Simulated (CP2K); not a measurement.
# C3H8OP− (SMILES COC[P-]C) at PM3

What is the energy change on altering one bond length of C3H8OP− at PM3? 

Program for the calculation: CP2K 2026.2.

2 further runs of the same task are left out: 1 that didn't finish, 1 set aside as unsound or not needed.

### 1 The molecule

The species is C3H8OP− (13 atoms), meant as a singlet with charge -1. SMILES: `COC[P-]C`. The shape is that of a GFN2-xTB optimisation. This is one conformer, not always the lowest.

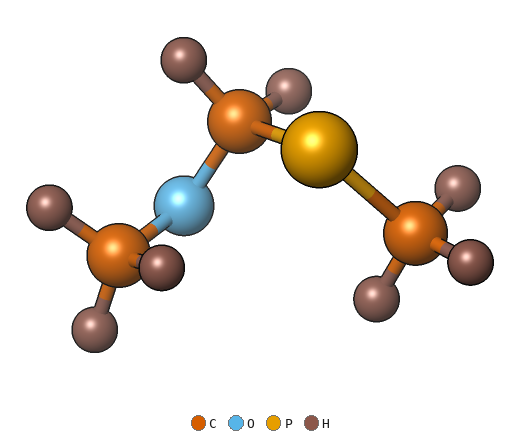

Viewed from a chosen angle; carbon orange, oxygen blue, phosphorus amber, hydrogen brown.

### 2 Energy and forces at PM3

The input, qs.inp:

```
&GLOBAL
    PROJECT_NAME qs
    RUN_TYPE ENERGY_FORCE
    PRINT_LEVEL MEDIUM
&END GLOBAL

&FORCE_EVAL
    METHOD Quickstep
    &DFT
        CHARGE -1
        &QS
            METHOD PM3
            EPS_DEFAULT 1.0E-10
            &SE
                &COULOMB
                    CUTOFF [angstrom] 50
                    RC_RANGE [angstrom] 0
                &END COULOMB
                &EXCHANGE
                    CUTOFF [angstrom] 50
                    RC_RANGE [angstrom] 0
                &END EXCHANGE
            &END SE
        &END QS
        &POISSON
            PERIODIC NONE
            POISSON_SOLVER ANALYTIC
        &END POISSON
        &SCF
            SCF_GUESS ATOMIC
            EPS_SCF 1.0E-06
            MAX_SCF 50
            &OT
                MINIMIZER CG
                PRECONDITIONER FULL_SINGLE_INVERSE
            &END OT
            &OUTER_SCF
                EPS_SCF 1.0E-06
                MAX_SCF 5
            &END OUTER_SCF
        &END SCF
        &PRINT
            &MOMENTS
                PERIODIC F
                REFERENCE COM
                MAX_MOMENT 1
            &END MOMENTS
            &MO_CUBES
                NLUMO 3
                NHOMO -1
                WRITE_CUBE F
            &END MO_CUBES
            &HIRSHFELD OFF
            &END HIRSHFELD
        &END PRINT
    &END DFT
    &SUBSYS
        &CELL
            ABC 15.6 15.4 16.8
            PERIODIC NONE
        &END CELL
        &COORD
            C     -1.086700     0.932460     1.253600
            O      0.142260     1.167090     0.632540
            C      0.966110     0.004300     0.634520
            P      0.274470    -1.547380    -0.104430
            C      0.215100    -0.896630    -1.847300
            H     -0.973270     0.879160     2.349050
            H     -1.492900    -0.025220     0.899020
            H     -1.755410     1.756100     0.994420
            H      1.872550     0.308860     0.099300
            H      1.240750    -0.242400     1.673810
            H     -0.221530    -1.672490    -2.475080
            H     -0.402430     0.001600    -1.901050
            H      1.221000    -0.665450    -2.208410
        &END COORD
        &TOPOLOGY
            &CENTER_COORDINATES
            &END CENTER_COORDINATES
        &END TOPOLOGY
    &END SUBSYS
    &PRINT
        &FORCES ON
        &END FORCES
    &END PRINT
&END FORCE_EVAL
```

Run with:

```bash
$ OMP_NUM_THREADS=1 cp2k.psmp -i qs.inp -o qs.out
```

Output:

```text
CP2K| version string:                                       CP2K version 2026.2
[...]
 GLOBAL| Method name                                                        CP2K
[...]
 GLOBAL| Run type                                                   ENERGY_FORCE
[...]
                             - Atoms:                                         13
[...]
                             - Spherical basis functions:                     28
[...]
 Number of electrons:                                                         32
[...]
     1 OT CG       0.80E-01    0.0     0.24567658       -26.5111475363 -2.65E+01
[...]
    17 OT CG       0.22E+00    0.0     0.00000059       -32.8804019097 -6.91E-11
  *** SCF run converged in    17 steps ***
  Core-core repulsion energy [eV]:                           2350.00416506397960
  Core Hamiltonian energy [eV]:                             -1380.85975365369291
  Two-electron integral energy [eV]:                        -3727.73129826486365
  Electronic energy [eV]:                                   -3244.72540278612496
  Total energy [eV]:                                         -894.72123772214502
  Atomic reference energy [eV]:                               891.74377167709270
  Heat of formation [kcal/mol]:                               -68.66200358986021
[...]
 SE_DIPOLE| Moment [Debye]          0.69384571      -4.91871974      -0.52462123
 SE_DIPOLE| Derivative [a.u.]       0.00000000       0.00000000       0.00000000
 *** WARNING in qs_scf_post_se.F:140 :: Printing of MO cube files not ***
 *** implemented for Semi-Empirical method.                           ***
 ENERGY| Total FORCE_EVAL ( QS ) energy [hartree]            -32.880401909692885
 FORCES| Atomic forces [hartree/bohr]
 FORCES|   Atom     x               y               z               |f|
 FORCES|      1 -7.04332835E-03 -4.27930833E-03  6.74978690E-03   1.06527263E-02
 FORCES|      2  9.52201442E-03 -4.04772629E-04 -7.72166326E-04   9.56184294E-03
 FORCES|      3  9.01667207E-03  1.67704314E-02  1.76989274E-02   2.59961492E-02
 FORCES|      4 -5.21855288E-03 -1.54255170E-02 -3.69629127E-03   1.66985760E-02
 FORCES|      5 -1.66496703E-03 -2.04841156E-03 -1.41721220E-02   1.44158644E-02
 FORCES|      6 -3.33851377E-04  2.44242213E-03 -2.01082945E-03   3.18124467E-03
 FORCES|      7 -3.75356574E-03 -1.62038491E-03 -3.86412449E-04   4.10660659E-03
 FORCES|      8  2.92497165E-03  1.90608560E-03 -1.41140325E-03   3.76572445E-03
 FORCES|      9 -2.04534635E-03  3.46358808E-03 -1.53398000E-03   4.30499462E-03
 FORCES|     10 -7.37539763E-05  3.42189913E-04 -6.14657291E-04   7.07345156E-04
 FORCES|     11  9.71252162E-05  2.62638808E-04 -4.89049069E-04   5.63543648E-04
 FORCES|     12  9.90225061E-04 -1.21707978E-03 -1.97058987E-04   1.58134788E-03
 FORCES|     13 -2.41764272E-03 -1.91881680E-04  8.35255804E-04   2.56504720E-03
[...]
```

Wall time 1.4 s (1 thread of Arm Neoverse N1, shared host); peak memory 0.14 GiB.

### 3 The distorted shape, same level

The input, gas.inp:

```
&force_eval
  method QUICKSTEP
  &dft
    charge -1
    multiplicity 1
    &qs
      method PM3
      eps_default 1.0E-10
      &se
        &coulomb
          cutoff [angstrom] 50
          rc_range [angstrom] 0
        &end coulomb
        &exchange
          cutoff [angstrom] 50
          rc_range [angstrom] 0
        &end exchange
      &end se
    &end qs
    &poisson
      periodic NONE
      poisson_solver ANALYTIC
    &end poisson
    &scf
      scf_guess ATOMIC
      eps_scf 1.0E-06
      max_scf 50
      &ot ON
        minimizer CG
        preconditioner FULL_SINGLE_INVERSE
      &end ot
      &outer_scf
        eps_scf 1.0E-06
        max_scf 5
      &end outer_scf
    &end scf
    &print
      &moments
        periodic F
        reference COM
        max_moment 1
      &end moments
      &mo_cubes
        nlumo 3
        nhomo -1
        write_cube F
      &end mo_cubes
      &hirshfeld OFF
      &end hirshfeld
    &end print
  &end dft
  &subsys
    &cell
      abc [angstrom] 15.6 15.4 16.8
      periodic NONE
    &end cell
    &coord
      C     -1.287912     0.886217     1.325833
      O     -0.058952     1.120847     0.704773
      C      0.764898    -0.041943     0.706753
      P      0.073258    -1.593623    -0.032197
      C      0.013888    -0.942873    -1.775067
      H     -1.174482     0.832917     2.421283
      H     -1.694112    -0.071463     0.971253
      H     -1.956622     1.709857     1.066653
      H      1.671338     0.262617     0.171533
      H      1.039538    -0.288643     1.746043
      H     -0.422742    -1.718733    -2.402847
      H     -0.603642    -0.044643    -1.828817
      H      1.221000    -0.665450    -2.208410
    &end coord
    &topology
      &center_coordinates
      &end center_coordinates
    &end topology
  &end subsys
  &print
    &forces ON
    &end forces
  &end print
&end force_eval

&global
  project gas
  run_type ENERGY_FORCE
  print_level MEDIUM
&end global
```

Run with:

```bash
$ OMP_NUM_THREADS=1 cp2k.psmp -i gas.inp -o gas.out
```

Output, cut to the lines that bear on the results:

```text
CP2K| version string:                                       CP2K version 2026.2
[...]
 GLOBAL| Method name                                                        CP2K
[...]
 GLOBAL| Run type                                                   ENERGY_FORCE
[...]
                             - Atoms:                                         13
[...]
                             - Spherical basis functions:                     28
[...]
 Number of electrons:                                                         32
[...]
     1 OT CG       0.80E-01    0.0     0.24483715       -26.5439568637 -2.65E+01
[...]
    18 OT CG       0.22E+00    0.0     0.00000082       -32.8596461652 -1.78E-10
  *** SCF run converged in    18 steps ***
  Core-core repulsion energy [eV]:                           2341.01812645513473
  Core Hamiltonian energy [eV]:                             -1378.78143613127895
  Two-electron integral energy [eV]:                        -3712.78627103379267
  Electronic energy [eV]:                                   -3235.17457164817506
  Total energy [eV]:                                         -894.15644519304067
  Atomic reference energy [eV]:                               891.74377167709270
  Heat of formation [kcal/mol]:                               -55.63757742542882
[...]
 SE_DIPOLE| Moment [Debye]          0.82473319      -4.88407432      -0.61924600
 SE_DIPOLE| Derivative [a.u.]       0.00000000       0.00000000       0.00000000
 *** WARNING in qs_scf_post_se.F:140 :: Printing of MO cube files not ***
 *** implemented for Semi-Empirical method.                           ***
 ENERGY| Total FORCE_EVAL ( QS ) energy [hartree]            -32.859646165276025
[...]
```

Wall time 1.4 s (1 thread of Arm Neoverse N1, shared host); peak memory 0.14 GiB.

### 4 What came out

Level: PM3.

```
                                                          quantity           value
                                         first shape: total energy    -32.88040 Eh
            first shape: heat of formation at this unrelaxed shape  -68.7 kcal/mol
                             first shape: largest force on an atom      1.337 eV/Å
                                     distorted shape: total energy    -32.85965 Eh
        distorted shape: heat of formation at this unrelaxed shape  -55.6 kcal/mol
                         distorted shape: largest force on an atom      4.062 eV/Å
energy change with the C5–H13 bond stretched from 1.093 to 1.312 Å        0.565 eV
```

What this shows: With the C5–H13 bond stretched from 1.093 to 1.312 Å the energy rises by 0.56 eV (54.5 kJ/mol). The first shape isn't relaxed at this level, so the change isn't measured from a minimum. The largest force (first shape) is 1.34 eV/Å: the shape isn't a stationary point for this species at this level.
